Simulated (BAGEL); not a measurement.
# UHF/6-31G(d) (density fitting with qzvpp-jkfit, spherical functions) run of CH3N (SMILES C[N])

Aim: the electronic atomisation energy of CH3N at UHF/6-31G* (density fitting with qzvpp-jkfit, spherical functions), from 4 runs. 

Program for the calculation: BAGEL 1.2.2.

23 further runs of the same task are left out: 8 that didn't finish, 15 set aside as unsound or not needed.

### 1 The molecule

CH3N: 5 atoms, total charge 0, spin state triplet. SMILES: `C[N]`. The shape is that of a GFN2-xTB optimisation.

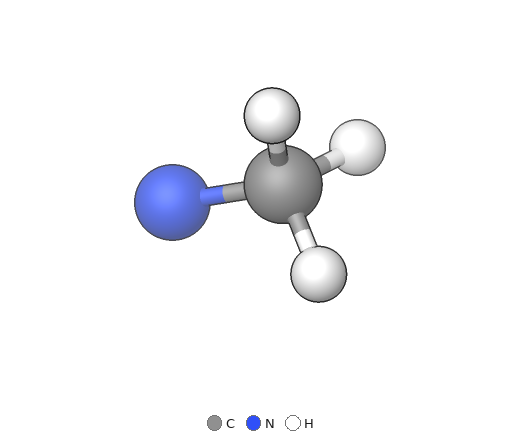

Viewed from a chosen angle; carbon grey, nitrogen blue, hydrogen white.

### 2 A single-point energy at UHF/6-31G(d) (density fitting with qzvpp-jkfit, spherical functions)

Input file calc.json:

```json
{ "bagel" : [

{
  "title" : "molecule",
  "basis" : "6-31gs.json",
  "df_basis" : "qzvpp-jkfit",
  "angstrom" : true,
  "geometry" : [
    { "atom" : "C", "xyz" : [   -0.026140,   -0.009290,   -0.007100 ] },
    { "atom" : "N", "xyz" : [    1.205850,    0.428790,    0.326800 ] },
    { "atom" : "H", "xyz" : [   -0.811210,    0.665380,    0.379200 ] },
    { "atom" : "H", "xyz" : [   -0.148300,   -0.068860,   -1.103600 ] },
    { "atom" : "H", "xyz" : [   -0.220190,   -1.016020,    0.404710 ] }
  ]
},
{ "title" : "uhf", "nopen" : 2 },
{ "title" : "print", "file" : "orbitals.molden", "orbitals" : true }

]}
```

The basis set 6-31G* is read from a file made from the Basis Set Exchange's data (not shown).

Started as:

```console
$ BAGEL_NUM_THREADS=1 BAGEL calc.json > calc.out
```

Standard output:

```text
* using 1 threads per process

  ===============================================================
  ===============================================================

  *** Geometry ***

  { "atom" : "C", "xyz" : [     -0.049397,     -0.017556,     -0.013417 ] },
  { "atom" : "N", "xyz" : [      2.278726,      0.810296,      0.617562 ] },
  { "atom" : "H", "xyz" : [     -1.532965,      1.257386,      0.716584 ] },
  { "atom" : "H", "xyz" : [     -0.280246,     -0.130127,     -2.085502 ] },
  { "atom" : "H", "xyz" : [     -0.416099,     -1.920000,      0.764791 ] },

  Number of auxiliary basis functions:      206

  Since a DF basis is specified, we compute 2- and 3-index integrals:
    o Being stored without compression. Storage requirement is 0.002 GB

  Number of basis functions:       34
  Number of electrons      :       16

    * METHOD: MOLECULE                             0.03

  *** Open-shell HF ***

  === Nuclear Repulsion ===
    31.4508343771

      * DIIS with orbital gradients will be used.

  === UHF iteration (6-31gs.json) ===
      0        -93.85126795          0.05803384           0.00
      1        -93.96569079          0.02516447           0.00
      2        -93.99175195          0.01092259           0.00
      3        -93.99655094          0.00358883           0.00
      4        -93.99804189          0.00070637           0.00
      5        -93.99808114          0.00016867           0.00
      6        -93.99809117          0.00002828           0.00
      7        -93.99809228          0.00000777           0.00
      8        -93.99809254          0.00000336           0.00
      9        -93.99809261          0.00000074           0.00
     10        -93.99809261          0.00000017           0.00
     11        -93.99809261          0.00000005           0.00
     12        -93.99809261          0.00000003           0.00
     13        -93.99809261          0.00000002           0.00
     14        -93.99809261          0.00000001           0.00
     15        -93.99809261          0.00000000           0.00
    * SCF iteration converged.

    * S^2 (UHF) is 2.0210

    * Permanent dipole moment:
           (    0.740668,     0.263369,     0.200730) a.u.

    * METHOD: UHF                                  0.09

    * METHOD: PRINT                                0.00

  ===============================================================
```

It took 0.24 s on 1 thread of Arm Neoverse V2, shared host.

### 3 The C atom at the same level

Input file job.json:

```json
{ "bagel": [

{
  "title": "molecule",
  "basis": "6-31gs.json",
  "df_basis": "qzvpp-jkfit",
  "angstrom": true,
  "geometry": [
    { "atom": "C", "xyz": [    0.000000,    0.000000,    0.000000 ] }
  ]
},
{
  "title": "uhf",
  "nopen": 2
},
{
  "title": "print",
  "file": "orbitals.molden",
  "orbitals": true
}

]}
```

The basis set 6-31G* is read from a file made from the Basis Set Exchange's data (not shown).

Run the same way, it converges to -37.68057 Eh (log not shown).

### 4 The H atom at the same level

Input file job.json:

```json
{ "bagel": [

{
  "title": "molecule",
  "basis": "6-31gs.json",
  "df_basis": "qzvpp-jkfit",
  "angstrom": "true",
  "geometry": [
    { "atom": "H", "xyz": [       0.000000,       0.000000,       0.000000 ] }
  ]
},

{ "title": "uhf", "nopen": 1 },

{ "title": "print", "file": "orbitals.molden", "orbitals": "true" }

]}
```

The basis set 6-31G* is read from a file made from the Basis Set Exchange's data (not shown).

Run the same way, it converges to -0.49823 Eh (log not shown).

### 5 The N atom, same level

Input file input.json:

```json
{ "bagel" : [

{
  "title" : "molecule",
  "basis" : "6-31gs.json",
  "df_basis" : "qzvpp-jkfit",
  "angstrom" : true,
  "geometry" : [
    { "atom" : "N", "xyz" : [       0.000000,       0.000000,       0.000000 ] }
  ]
},

{
  "title" : "uhf",
  "nopen" : 3
},

{
  "title" : "print",
  "file" : "orbitals.molden",
  "orbitals" : true
}

]}
```

The basis set 6-31G* is read from a file made from the Basis Set Exchange's data (not shown).

Run the same way, it converges to -54.38500 Eh (log not shown).

### 6 Outcome

At UHF/6-31G* (density fitting with qzvpp-jkfit, spherical functions):

```
                     quantity         value
       molecule: total energy  -93.99809 Eh
      molecule: dipole moment        2.06 D
               molecule: ⟨S²⟩         2.021
         C atom: total energy  -37.68057 Eh
        C atom: dipole moment        0.00 D
                 C atom: ⟨S²⟩         2.005
         H atom: total energy   -0.49823 Eh
        H atom: dipole moment        0.00 D
                 H atom: ⟨S²⟩         0.750
         N atom: total energy  -54.38500 Eh
        N atom: dipole moment        0.00 D
                 N atom: ⟨S²⟩         3.755
electronic atomisation energy     11.914 eV
```

In words: Taking the molecule apart into free atoms costs 11.91 eV (1150 kJ/mol), before zero-point energy and without spin-orbit coupling. Hartree–Fock lacks the correlation of the bonding pairs, which as a rule makes this value much too low; in minimal bases other errors can mask that.
